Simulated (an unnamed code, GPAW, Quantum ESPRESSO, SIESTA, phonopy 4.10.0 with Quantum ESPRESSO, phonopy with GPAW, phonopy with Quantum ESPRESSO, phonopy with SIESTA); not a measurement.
# K3SI (Pm-3m): modes at Γ in several programs

Is this structure of K3SI (Pm-3m) stable at the zone centre, and do the programs agree?

Calculated with Quantum ESPRESSO 7.5; DFT LDA, scalar-relativistic, plane waves, PseudoDojo norm-conserving pseudopotentials (first level).

The structure was built from a prototype and need not be the compound's stable phase.

## (1) Starting point

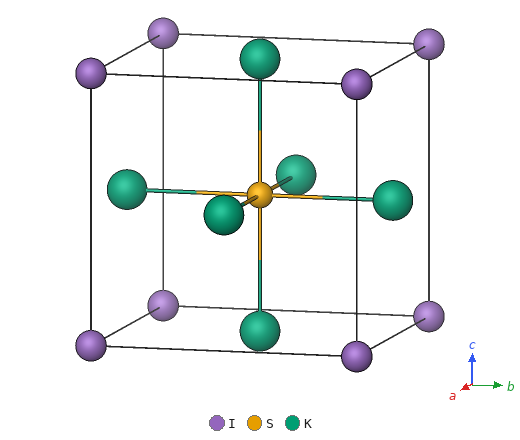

The starting structure, seen slightly off an axis (iodine purple, sulfur orange, potassium teal). Some periodic images of atoms are drawn too.

## (2) A first look

A cheap run with smearing and empty bands tells whether the crystal has a gap, which sets the smearing width and the k meshes later on.

This step: DFT LDA, scalar-relativistic, plane waves, PAW; PAW set soft_1 (unnamed code).

input.yaml

```yaml
crystal:
  lattice:
    - [6.5688, 0.0, 0.0]
    - [0.0, 6.5688, 0.0]
    - [0.0, 0.0, 6.5688]
  atoms:
    - { symbol: I, position: [0.0, 0.0, 0.0] }
    - { symbol: S, position: [0.5, 0.5, 0.5] }
    - { symbol: K, position: [0.5, 0.5, 0.0] }
    - { symbol: K, position: [0.5, 0.0, 0.5] }
    - { symbol: K, position: [0.0, 0.5, 0.5] }
kpoints:
  mp_grid: { grid: [4, 4, 4] }
hamiltonian:
  xc: lda
  pseudopotentials: { kind: paw, paw: { folder: soft_1 }, xc_functional: pbe }
scf:
  occupations: { method: gaussian, width: 0.1 }
output:
  forces: true
  stress: true
  eigenvalues: true
```

The run is started by

```console
dft run input.yaml --threads 4 --pin off --max-ram 9216MiB --backend cpu --events-out ev --progress --plain --runs-dir out
```

Numbers of over 12 decimals in the logs are rounded to 6 here.

Output:

```text
Engine: dft, aarch64-unknown-linux-gnu
Pseudopotentials: kind: paw
Pseudopotential: I, paw, valence charge 17, recommended cutoff 420 eV (normal), soft_1/I.paw
Pseudopotential: S, paw, valence charge 6, recommended cutoff 420 eV (normal), soft_1/S.paw
Pseudopotential: K, paw, valence charge 9, recommended cutoff 420 eV (normal), soft_1/K.paw
Functional definition: SPW92
  exchange = slater_x
  correlation = pw_c
Crystal: 5 atoms, lattice volume = 283.438 Å³
Basis set: ecut = 420 eV, 5497 PW (Γ)
Bands: 30, of which v1, the nominal top of the filled ones, is band 25 counted from 1 (24 counted from 0)
Symmetry: 48 space group operations
Space group: Pm-3m (ITA 221), of the structure as read, at distance tolerance 6.6e-5 Å
k-points: 10 of 64
Non-local potential: I, projectors of the file, l = 0: 2, l = 1: 2, l = 2: 2, l = 3: 1
Non-local potential: S, projectors of the file, l = 0: 2, l = 1: 2, l = 2: 1
[...]
Σ components = -12719.089267   (vs F -12719.089267, Δ=0.00e0)
--- Forces (eV/Å), atoms counted from 1 ---
  atom   1  I     -0.00000000     0.00000000    -0.00000000
  atom   2  S      0.00000000    -0.00000000     0.00000000
  atom   3  K      0.00000000     0.00000000     0.00000000
  atom   4  K      0.00000000    -0.00000000    -0.00000000
  atom   5  K      0.00000000     0.00000000    -0.00000000
  max |Σ_I F_I| component: 1.27e-28 eV/Å
--- Stress (GPa, compression-positive) ---
       -2.572714      -0.000000       0.000000
       -0.000000      -2.572714       0.000000
        0.000000       0.000000      -2.572714
  P = ⅓ Tr σ = -2.5727 GPa (-25.727 kbar)
--- Band table (eV; the first three rows and the last of 10) ---
  k-point 0: bands = [... 21 lower, -0.6976, 0.6737, 0.6737, 0.6737, 2.0329, 4.0504, 4.0504, 5.2091]
  k-point 1: bands = [... 21 lower, -0.6923, 0.4068, 0.6458, 0.6458, 2.5114, 4.1401, 4.2912, 5.3524]
  k-point 2: bands = [... 21 lower, -0.6868, 0.1952, 0.6182, 0.6182, 3.3324, 3.6102, 4.7000, 5.5761]
  k-point 9: bands = [... 21 lower, -0.7920, 0.1784, 0.1784, 0.1784, 4.5117, 4.5117, 4.5117, 4.9853]
[key lines of the parts left out:]
SCF converged after 10 iterations
Free energy (F): -12719.089267 eV
Fermi energy:    1.357578 eV
```

Run time: 2.8 s. Hardware: 4 threads of Arm Neoverse N1, shared host; peak memory 0.53 GiB; 10 s of CPU time.

Numbers from this step:

- pressure: -2.573 GPa
- gap on the k-mesh: 1.359 eV
- volume per atom: 56.69 Å³

A gap of 1.4 eV opens on this mesh, so the crystal is taken as an insulator; the start stands at -2.6 GPa.

## (3) The level's own cell, Quantum ESPRESSO LDA

A level has its own equilibrium cell, which is sought here; levels that aren't relaxed below take the first one's cell. Plane waves with PseudoDojo NC potentials: the basis doesn't move with the atoms and converges with the cutoff.

This step: DFT LDA, scalar-relativistic, plane waves, PseudoDojo norm-conserving pseudopotentials (Quantum ESPRESSO 7.5).

relax.py

```python
import os
import numpy as np
from ase.io import read, write
from ase.calculators.espresso import Espresso, EspressoProfile
from ase.constraints import FixSymmetry
from ase.optimize import BFGS
from ase.filters import FrechetCellFilter

def calculator(label):
    return Espresso(profile=EspressoProfile(command='mpirun -n 4 pw.x -nk 4', pseudo_dir=os.path.abspath('pseudo')), directory=label,
                    pseudopotentials={'I': 'I.upf', 'S': 'S.upf', 'K': 'K.upf'}, kpts=(4, 4, 4),
                    input_data=dict(ecutwfc=75.0, ecutrho=300.0, occupations='smearing', smearing='gaussian', degauss=0.002, conv_thr=1e-10,
                                    mixing_beta=0.7, electron_maxstep=200, tprnfor=True, tstress=True))

atoms = read('POSCAR')
atoms.set_constraint(FixSymmetry(atoms, symprec=1e-3))
atoms.calc = calculator('relax')
opt = BFGS(FrechetCellFilter(atoms), trajectory='relax.traj')
if not opt.run(fmax=0.002, steps=80):
    raise RuntimeError('relaxation not converged')
print('cell', atoms.cell.cellpar().round(4), 'volume per atom', round(atoms.get_volume() / len(atoms), 4))
```

POSCAR

```
I  S  K 
 1.0000000000000000
     6.5688000000000004    0.0000000000000000    0.0000000000000000
     0.0000000000000000    6.5688000000000004    0.0000000000000000
     0.0000000000000000    0.0000000000000000    6.5688000000000004
 I   S   K  
   1   1   3
Direct
  0.0000000000000000  0.0000000000000000  0.0000000000000000
  0.5000000000000000  0.5000000000000000  0.5000000000000000
  0.5000000000000000  0.5000000000000000  0.0000000000000000
  0.5000000000000000  0.0000000000000000  0.5000000000000000
  0.0000000000000000  0.5000000000000000  0.5000000000000000
```

The run is started by

```console
python relax.py
```

Output:

```text
[clock times left out]
Step          Energy          fmax
BFGS:    0    -3102.461648        0.911988
BFGS:    1    -3102.497072        0.901530
BFGS:    2    -3102.981710        0.702070
BFGS:    3    -3103.321564        0.415134
BFGS:    4    -3103.456948        0.016033
BFGS:    5    -3103.457097        0.002761
BFGS:    6    -3103.457104        0.000000
cell [ 5.8029  5.8029  5.8029 90.     90.     90.    ] volume per atom 39.0806
```

Relaxation path:

| step | energy less that of the first step (eV) | volume (Å³) |
| --- | --- | --- |
| 1 | 0.0000 | 283.44 |
| 2 | -0.0354 | 281.23 |
| 3 | -0.5201 | 249.43 |
| 4 | -0.8599 | 221.22 |
| 5 | -0.9953 | 196.21 |
| 6 | -0.9954 | 195.26 |
| 7 | -0.9955 | 195.40 |

```
conventional cell, symmetrised  before  after   change
                         a (Å)   6.569  5.803  -11.7 %
                         b (Å)   6.569  5.803  -11.7 %
                         c (Å)   6.569  5.803  -11.7 %
              volume (Å³/atom)   56.69  39.08  -31.1 %
```

The relaxed structure:

```
I S K
1.0
     5.80288    0.00000    0.00000
     0.00000    5.80288    0.00000
     0.00000    0.00000    5.80288
I S K
1 1 3
Direct
  0.00000 0.00000 0.00000
  0.50000 0.50000 0.50000
  0.50000 0.50000 0.00000
  0.50000 0.00000 0.50000
  0.00000 0.50000 0.50000
```

Numbers from this step:

```
volume per atom : 39.08 Å³
```

The cutoff is raised for this step, since the stress converges more slowly than the forces and a low one would shrink the cell.

## (4) Displaced cells, Quantum ESPRESSO LDA (own cell)

At the zone centre all cells move alike, so single atoms of the unit cell are moved, by 0.02 Å along the few directions that symmetry leaves unlike.

forces.py

```python
import os
import numpy as np
from ase.io import read, write
from ase.calculators.espresso import Espresso, EspressoProfile
from glob import glob

def calculator(label):
    return Espresso(profile=EspressoProfile(command='mpirun -n 4 pw.x -nk 4', pseudo_dir=os.path.abspath('pseudo')), directory=label,
                    pseudopotentials={'I': 'I.upf', 'S': 'S.upf', 'K': 'K.upf'}, kpts=(4, 4, 4),
                    input_data=dict(ecutwfc=64.0, ecutrho=256.0, occupations='smearing', smearing='gaussian', degauss=0.002, conv_thr=1e-10,
                                    mixing_beta=0.7, electron_maxstep=200, tprnfor=True, tstress=False))

forces = []
for name in sorted(glob('POSCAR-*')):
    atoms = read(name, format='vasp')
    atoms.calc = calculator(name.replace('POSCAR', 'disp'))
    forces.append(atoms.get_forces())
    print(name, 'energy', round(atoms.get_potential_energy(), 6), 'eV  largest force', round(float(abs(forces[-1]).max()), 5), 'eV/A', flush=True)
np.save('forces.npy', np.array(forces))
```

POSCAR

```
I  S  K 
 1.0000000000000000
     5.8028815000000025    0.0000000000000000    0.0000000000000000
     0.0000000000000000    5.8028815000000025    0.0000000000000000
     0.0000000000000000    0.0000000000000000    5.8028815000000025
 I   S   K  
   1   1   3
Direct
  0.0000000000000000  0.0000000000000000  0.0000000000000000
  0.5000000000000000  0.5000000000000000  0.5000000000000000
  0.5000000000000000  0.5000000000000000  0.0000000000000000
  0.5000000000000000  0.0000000000000000  0.5000000000000000
  0.0000000000000000  0.5000000000000000  0.5000000000000000
```

displace.py

```python
import phonopy
from phonopy.interface.calculator import read_crystal_structure, write_supercells_with_displacements

cell, info = read_crystal_structure('POSCAR', interface_mode='vasp')
ph = phonopy.Phonopy(cell, supercell_matrix=[1, 1, 1], primitive_matrix='P')
ph.generate_displacements(distance=0.02)
write_supercells_with_displacements('vasp', ph.supercell, ph.supercells_with_displacements)
ph.save('phonopy_disp.yaml')
print(len(ph.supercells_with_displacements), 'displaced supercells of', len(ph.supercell), 'atoms')
```

The run is started by

```console
python displace.py
python forces.py
```

Output:

```text
POSCAR-001 energy -3103.450076 eV  largest force 0.00614 eV/A
POSCAR-002 energy -3103.449239 eV  largest force 0.08416 eV/A
POSCAR-003 energy -3103.449567 eV  largest force 0.07253 eV/A
```

The largest force components lie between 0.0061 and 0.084 eV/Å.

## (5) From forces to phonons, Quantum ESPRESSO LDA (own cell)

Forces over shifts give the constants, symmetry fills in the rest, and the drift of the forces is removed so that the acoustic modes vanish at Γ.

phonons.py

```python
import numpy as np
import phonopy

ph = phonopy.load('phonopy_disp.yaml', produce_fc=False, is_nac=False)
f = np.load('forces.npy')
ph.forces = f - f.mean(axis=1, keepdims=True)
ph.produce_force_constants()
ph.symmetrize_force_constants()
ph.run_qpoints([[0, 0, 0]])
print('THz', np.round(ph.qpoints.frequencies[0], 3))
ph.set_irreps([0, 0, 0], degeneracy_tolerance=0.05)
ph.show_irreps()
```

The run is started by

```console
python phonons.py
```

Output:

```text
THz [-1.024 -1.024 -1.024 -0.828 -0.828 -0.828 -0.    -0.     0.     2.413
  2.413  2.413  7.753  7.753  7.753]

-------------------------------
  Irreducible representations
-------------------------------
q-point: [0. 0. 0.]
Point group: m-3m
Point group at q-point: m-3m

Original rotation matrices:

     1         2         3         4         5         6
 --------  --------  --------  --------  --------  --------
  1  0  0  -1  0  0   0 -1  0   0  1  0  -1  0  0   1  0  0
  0  1  0   0 -1  0   1  0  0  -1  0  0   0 -1  0   0  1  0
  0  0  1   0  0 -1   0  0  1   0  0 -1   0  0  1   0  0 -1

     7         8         9        10        11        12
 --------  --------  --------  --------  --------  --------
  0  1  0   0 -1  0   1  0  0  -1  0  0   0 -1  0   0  1  0
 -1  0  0   1  0  0   0 -1  0   0  1  0  -1  0  0   1  0  0
  0  0  1   0  0 -1   0  0 -1   0  0  1   0  0 -1   0  0  1

    13        14        15        16        17        18
 --------  --------  --------  --------  --------  --------
 -1  0  0   1  0  0   0  1  0   0 -1  0   0  0  1   0  0 -1
  0  1  0   0 -1  0   1  0  0  -1  0  0   1  0  0  -1  0  0
  0  0 -1   0  0  1   0  0 -1   0  0  1   0  1  0   0 -1  0

    19        20        21        22        23        24
 --------  --------  --------  --------  --------  --------
  0  0  1   0  0 -1   0  0  1   0  0 -1   0  0  1   0  0 -1
  0 -1  0   0  1  0  -1  0  0   1  0  0   0  1  0   0 -1  0
  1  0  0  -1  0  0   0 -1  0   0  1  0  -1  0  0   1  0  0

    25        26        27        28        29        30
 --------  --------  --------  --------  --------  --------
  0  0 -1   0  0  1   0  0 -1   0  0  1   0  0 -1   0  0  1
  1  0  0  -1  0  0   0 -1  0   0  1  0  -1  0  0   1  0  0
  0 -1  0   0  1  0  -1  0  0   1  0  0   0  1  0   0 -1  0

    31        32        33        34        35        36
 --------  --------  --------  --------  --------  --------
  0  0 -1   0  0  1   0  1  0   0 -1  0   1  0  0  -1  0  0
[...]
37        38        39        40        41        42
 --------  --------  --------  --------  --------  --------
[...]
43        44        45        46        47        48
 --------  --------  --------  --------  --------  --------
[...]
Transformation matrix:

 1.000  0.000  0.000
 0.000  1.000  0.000
 0.000  0.000  1.000

Rotation matrices after transformation matrix:

     E         i        C4        S4       C4^2       sgh
 --------  --------  --------  --------  --------  --------
[...]
C4        S4       C4^2       sgh       C2        sgd
 --------  --------  --------  --------  --------  --------
[...]
C4^2       sgh       C2        sgd       C3        S6
 --------  --------  --------  --------  --------  --------
[...]
C2        sgd       C3        S6        C4        S4
 --------  --------  --------  --------  --------  --------
[...]
C3        S6        C2        sgd       C3        S6
 --------  --------  --------  --------  --------  --------
[...]
C4        S4        C3        S6        C4        S4
 --------  --------  --------  --------  --------  --------
[...]
0  1  0   0 -1  0   0  0  1   0  0 -1   0  0  1   0  0 -1
  1  0  0  -1  0  0   1  0  0  -1  0  0   0 -1  0   0  1  0

    C3        S6        C2        sgd       C3        S6
 --------  --------  --------  --------  --------  --------
  0 -1  0   0  1  0  -1  0  0   1  0  0   0 -1  0   0  1  0
  0  0  1   0  0 -1   0  0  1   0  0 -1   0  0 -1   0  0  1
 -1  0  0   1  0  0   0  1  0   0 -1  0   1  0  0  -1  0  0

    C2        sgd       C3        S6        C4        S4
 --------  --------  --------  --------  --------  --------
 -1  0  0   1  0  0   0  1  0   0 -1  0   1  0  0  -1  0  0
  0  0 -1   0  0  1   0  0 -1   0  0  1   0  0 -1   0  0  1
  0 -1  0   0  1  0  -1  0  0   1  0  0   0  1  0   0 -1  0

Character table:

  1 (  -1.024): T1u
    ( 3,   0.0) ( 3, 180.0) ( 1,   0.0) ( 1, 180.0) ( 1, 180.0) ( 1,   0.0)
    ( 1,   0.0) ( 1, 180.0) ( 1, 180.0) ( 1,   0.0) ( 1, 180.0) ( 1,   0.0)
    ( 1, 180.0) ( 1,   0.0) ( 1, 180.0) ( 1,   0.0) ( 0,   0.0) ( 0,   0.0)
    ( 1, 180.0) ( 1,   0.0) ( 0,   0.0) ( 0,   0.0) ( 1,   0.0) ( 1, 180.0)
    ( 0,   0.0) ( 0,   0.0) ( 1, 180.0) ( 1,   0.0) ( 0,   0.0) ( 0,   0.0)
    ( 1,   0.0) ( 1, 180.0) ( 0,   0.0) ( 0,   0.0) ( 1,   0.0) ( 1, 180.0)
    ( 0,   0.0) ( 0,   0.0) ( 1, 180.0) ( 1,   0.0) ( 0,   0.0) ( 0,   0.0)
    ( 1, 180.0) ( 1,   0.0) ( 0,   0.0) ( 0,   0.0) ( 1,   0.0) ( 1, 180.0)

  4 (  -0.828): T2u
    ( 3,   0.0) ( 3, 180.0) ( 1, 180.0) ( 1,   0.0) ( 1, 180.0) ( 1,   0.0)
    ( 1, 180.0) ( 1,   0.0) ( 1, 180.0) ( 1,   0.0) ( 1,   0.0) ( 1, 180.0)
    ( 1, 180.0) ( 1,   0.0) ( 1,   0.0) ( 1, 180.0) ( 0,   0.0) ( 0,   0.0)
    ( 1,   0.0) ( 1, 180.0) ( 0,   0.0) ( 0,   0.0) ( 1, 180.0) ( 1,   0.0)
    ( 0,   0.0) ( 0,   0.0) ( 1,   0.0) ( 1, 180.0) ( 0,   0.0) ( 0,   0.0)
    ( 1, 180.0) ( 1,   0.0) ( 0,   0.0) ( 0,   0.0) ( 1, 180.0) ( 1,   0.0)
    ( 0,   0.0) ( 0,   0.0) ( 1,   0.0) ( 1, 180.0) ( 0,   0.0) ( 0,   0.0)
    ( 1,   0.0) ( 1, 180.0) ( 0,   0.0) ( 0,   0.0) ( 1, 180.0) ( 1,   0.0)

  7 (  -0.000): T1u
[...]
10 (   2.413): T1u
[...]
13 (   7.753): T1u
    ( 3,   0.0) ( 3, 180.0) ( 1,   0.0) ( 1, 180.0) ( 1, 180.0) ( 1,   0.0)
    ( 1,   0.0) ( 1, 180.0) ( 1, 180.0) ( 1,   0.0) ( 1, 180.0) ( 1,   0.0)
    ( 1, 180.0) ( 1,   0.0) ( 1, 180.0) ( 1,   0.0) ( 0,   0.0) ( 0,   0.0)
    ( 1, 180.0) ( 1,   0.0) ( 0,   0.0) ( 0,   0.0) ( 1,   0.0) ( 1, 180.0)
    ( 0,   0.0) ( 0,   0.0) ( 1, 180.0) ( 1,   0.0) ( 0,   0.0) ( 0,   0.0)
    ( 1,   0.0) ( 1, 180.0) ( 0,   0.0) ( 0,   0.0) ( 1,   0.0) ( 1, 180.0)
    ( 0,   0.0) ( 0,   0.0) ( 1, 180.0) ( 1,   0.0) ( 0,   0.0) ( 0,   0.0)
    ( 1, 180.0) ( 1,   0.0) ( 0,   0.0) ( 0,   0.0) ( 1,   0.0) ( 1, 180.0)
```

Worked out from the results:

```
highest optical zone-centre mode (no LO-TO term) : 258.6 cm⁻¹
lowest optical zone-centre mode                  : -34.16 cm⁻¹
```

No LO-TO term; unit eigenvectors of the mass-weighted matrix. The modes at Γ (shares of kinetic energy by element, %) (negative means imaginary):

```
mode  frequency (cm⁻¹)  symmetry  I %  S %  K %
   1             -34.2       T1u   45    0   54
   2             -34.2       T1u   45    0   54
   3             -34.2       T1u   45    0   54
   4             -27.6       T2u    0    0  100
   5             -27.6       T2u    0    0  100
   6             -27.6       T2u    0    0  100
   7               0.0       T1u   46   12   42
   8               0.0       T1u   46   12   42
   9               0.0       T1u   46   12   42
  10              80.5       T1u    9   38   53
  11              80.5       T1u    9   38   53
  12              80.5       T1u    9   38   53
  13             258.6       T1u    0   50   50
  14             258.6       T1u    0   50   50
  15             258.6       T1u    0   50   50
```

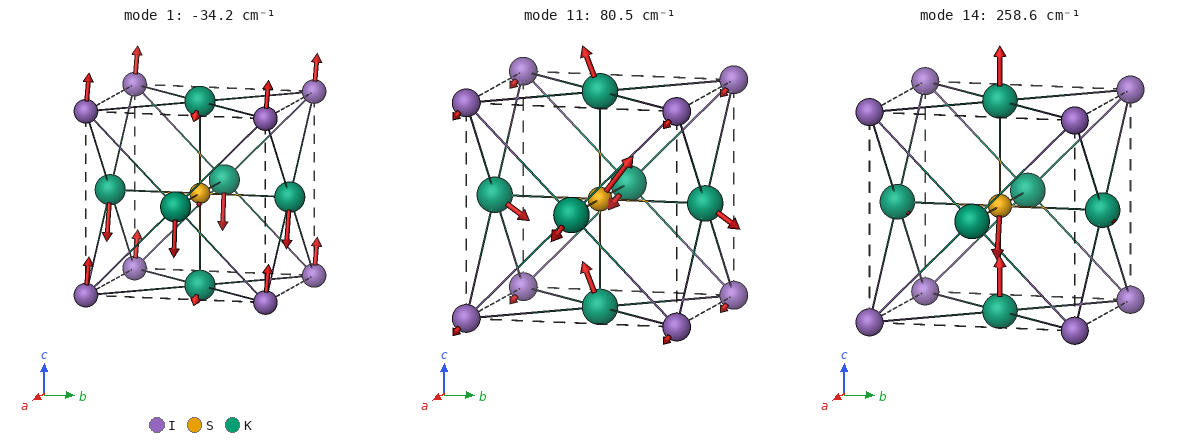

Displacement patterns of modes 1, 11 and 14 at Γ; arrows are exaggerated. Some periodic images of atoms are drawn too.

The lowest optical mode at Γ is imaginary, 34i cm⁻¹.

## (6) Relaxing the cell, GPAW LDA

A level has its own equilibrium cell, which is sought here; levels that aren't relaxed below take the first one's cell. Plane waves don't move with the atoms and converge with the cutoff; the PAW setups add fixed atomic parts.

This step: DFT LDA, scalar-relativistic, plane waves, GPAW PAW setups (GPAW 26.7.0).

relax.py

```python
import os
import numpy as np
from ase.io import read, write
from gpaw import GPAW, PW, FermiDirac
from ase.constraints import FixSymmetry
from ase.optimize import BFGS
from ase.filters import FrechetCellFilter

def calculator(label):
    return GPAW(mode=PW(650), xc='LDA', kpts={'size': (4, 4, 4), 'gamma': True}, occupations=FermiDirac(0.01),
                convergence={'forces': 1e-4, 'density': 1e-7}, maxiter=200, txt=label + '.txt')

atoms = read('POSCAR')
atoms.set_constraint(FixSymmetry(atoms, symprec=1e-3))
atoms.calc = calculator('relax')
opt = BFGS(FrechetCellFilter(atoms), trajectory='relax.traj')
if not opt.run(fmax=0.002, steps=80):
    raise RuntimeError('relaxation not converged')
print('cell', atoms.cell.cellpar().round(4), 'volume per atom', round(atoms.get_volume() / len(atoms), 4))
```

POSCAR is that of step 4.

The run is started by

```console
mpirun -n 4 gpaw python relax.py
```

Output:

```text
[clock times left out]
Step          Energy          fmax
BFGS:    0      -16.667512        0.001304
cell [ 5.8029  5.8029  5.8029 90.     90.     90.    ] volume per atom 39.0806
cell [ 5.8029  5.8029  5.8029 90.     90.     90.    ] volume per atom 39.0806
cell [ 5.8029  5.8029  5.8029 90.     90.     90.    ] volume per atom 39.0806
cell [ 5.8029  5.8029  5.8029 90.     90.     90.    ] volume per atom 39.0806
```

Little changed from the start: no atom moved by 0.005 Å and no cell edge by 0.1 %.

Its volume is that of the first level within 0.05 %. The cutoff is raised for this step, since the stress converges more slowly than the forces and a low one would shrink the cell.

## (7) Displaced cells, GPAW LDA (own cell)

forces.py

```python
import os
import numpy as np
from ase.io import read, write
from gpaw import GPAW, PW, FermiDirac
from glob import glob
from ase.parallel import parprint, world

def calculator(label):
    return GPAW(mode=PW(500), xc='LDA', kpts={'size': (4, 4, 4), 'gamma': True}, occupations=FermiDirac(0.01),
                convergence={'forces': 1e-4, 'density': 1e-7}, maxiter=200, txt=label + '.txt')

forces = []
for name in sorted(glob('POSCAR-*')):
    atoms = read(name, format='vasp')
    atoms.calc = calculator(name.replace('POSCAR', 'disp'))
    forces.append(atoms.get_forces())
    parprint(name, 'energy', round(atoms.get_potential_energy(), 6), 'eV  largest force', round(float(abs(forces[-1]).max()), 5), 'eV/A', flush=True)
if world.rank == 0:
    np.save('forces.npy', np.array(forces))
```

POSCAR is that of step 6.

displace.py is that of step 4.

The run is started by

```console
python displace.py
mpirun -n 4 gpaw python forces.py
```

Output:

```text
POSCAR-001 energy -16.64662 eV  largest force 0.00616 eV/A
POSCAR-002 energy -16.645781 eV  largest force 0.08435 eV/A
POSCAR-003 energy -16.646111 eV  largest force 0.07257 eV/A
```

Numbers from this step:

| Property | Result |
| --- | --- |
| net force left over, by displaced cell | 0, 3.00e-5, 5.00e-5 eV/Å |

The largest force components lie between 0.0062 and 0.084 eV/Å.

(Part 1 of 2 ends here.)

[Host names and launcher messages were left out of these logs when they were recorded.]

[Logs are printed without paths, hosts, clocks, repeated set-up lines and the standing remarks that a program may print on its own settings, such as how far it seeks lower states.]

[Hosts, paths, dates, database ids (printed as entryN), source tags and the programs' standing remarks are cut or masked in the printed files.]
